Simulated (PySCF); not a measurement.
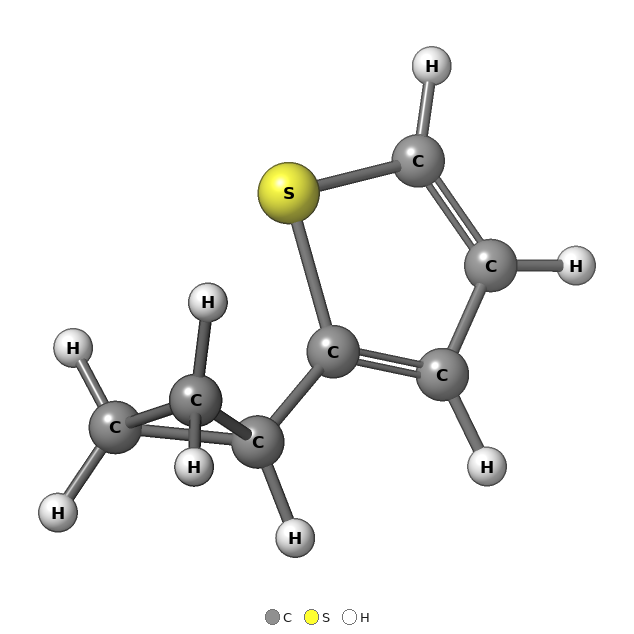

Computed geometry: GFN2-xTB optimisation. No frequency run is at hand to confirm it as a minimum. Method: B3LYP/pcJ-1, gas phase (PySCF 2.14.0).

### Estimate the dipole moment.

0.74 D.

The B3LYP/pcJ-1 indirect spin-spin coupling run behind this (16 atoms in its input) took 70 s of wall time on one thread (processor not recorded).
